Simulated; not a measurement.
## Electronic structure of GeH$_{3}$···H$_{2}$O (doublet) in real space

```xyz
7

Ge   -0.1928    0.2481   -0.2331
H     0.1396    0.4302    3.0967
H     1.3352    0.0959   -0.1679
H    -0.6171    0.9307   -1.5541
H    -0.9004   -1.1122   -0.0948
O     0.2679   -0.4650    2.7733
H    -0.5452   -0.9288    2.9884
```

Level of theory: UKS PBE0-D4/def2-TZVP.

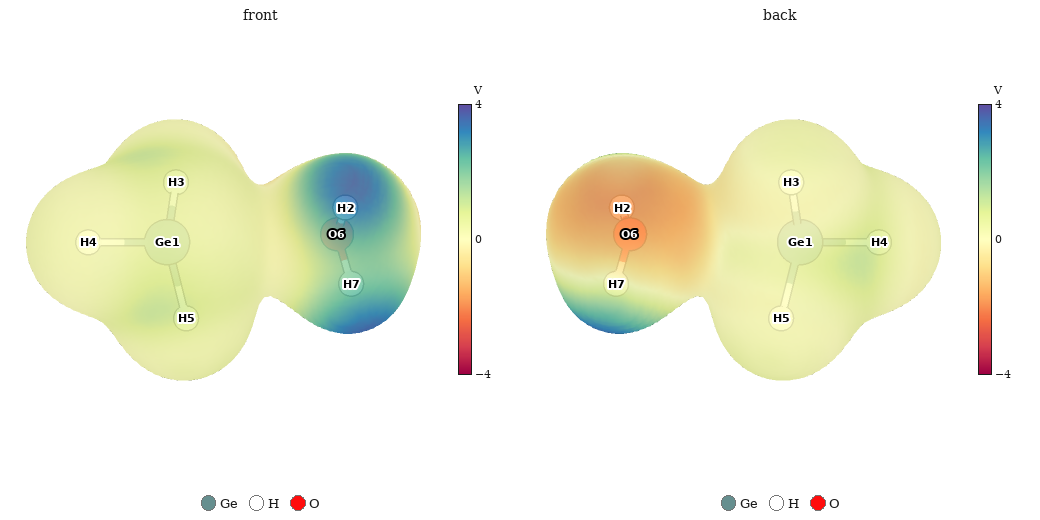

Figure 1. The molecular electrostatic potential painted on the density surface at 0.004 e/bohr³, seen from the front and from behind; red is negative and blue positive.

Question: Where is the surface potential most negative and most positive?

Answer: The most negative region (about −1.8 V, or −42 kcal/mol for a unit charge) lies over O6, the most positive (about +3.5 V, or +81 kcal/mol for a unit charge) over H2 and H7. O6 is a likely acceptor of a hydrogen bond.

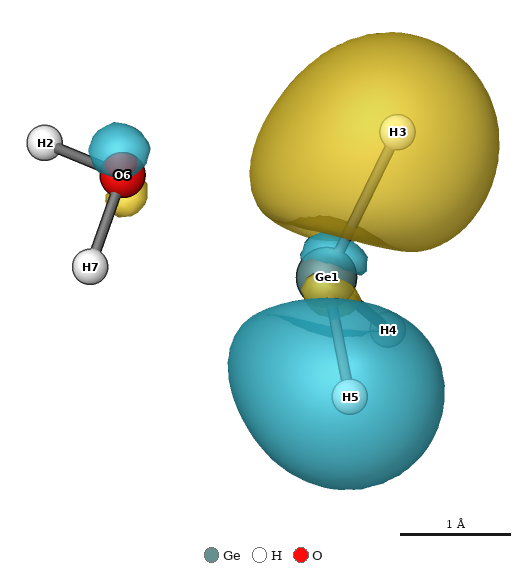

Figure 2. The HOMO−1 (β) at ±0.15 Å⁻³ᐟ² (yellow and cyan are the two phases), seen at an oblique angle.

Question: Where does this orbital lie, and at what energy?

Answer: By Hirshfeld shares it lies mainly on Ge1 (about 45 %), H3 (about 30 %) and H5 (about 20 %). Its energy is −9.34 eV.

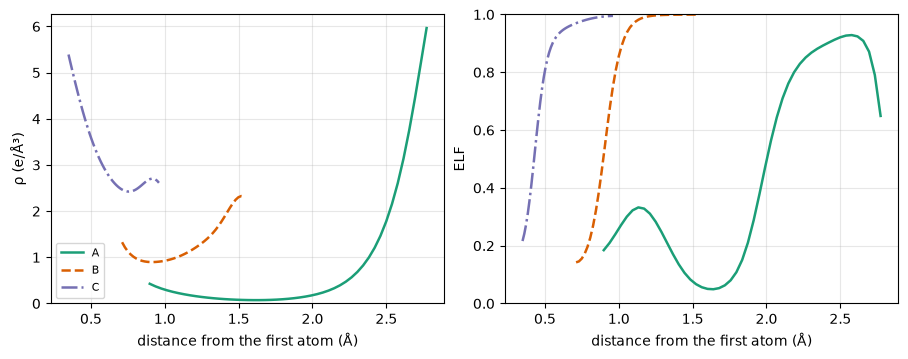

Figure 3. Electron density and ELF along straight lines between neighbouring atoms. The curves leave out the atomic cores.

Question: Which curve belongs to which contact (Ge–H, Ge–O and O–H)? The first atom named is at distance zero.

Answer: Curve A: Ge1···O6 (3.12 Å): the density falls to about 0.07 e/Å³ on the way; the ELF dips to about 0.05 between them. Curve B: Ge–H (1.54 Å): ρ is about 1.1 e/Å³ halfway; the ELF climbs to about 1 towards the hydrogen. Curve C: O–H (0.96 Å): ρ at the midpoint is about 3.8 e/Å³; the ELF climbs to about 1 towards the hydrogen (an ordinary covalent bond to hydrogen).

Cost: the PBE0-D4/def2-TZVP relaxation behind this (7 atoms in its input) took 63 s on 4 threads of Arm Neoverse V1, with a peak memory of 0.34 GiB. Launch command: `dft run input.yaml --threads 4 --pin off --max-ram 5120MiB --backend cpu --events-out ev --progress --plain --runs-dir out`. The host was shared with other jobs. The program was a development build.
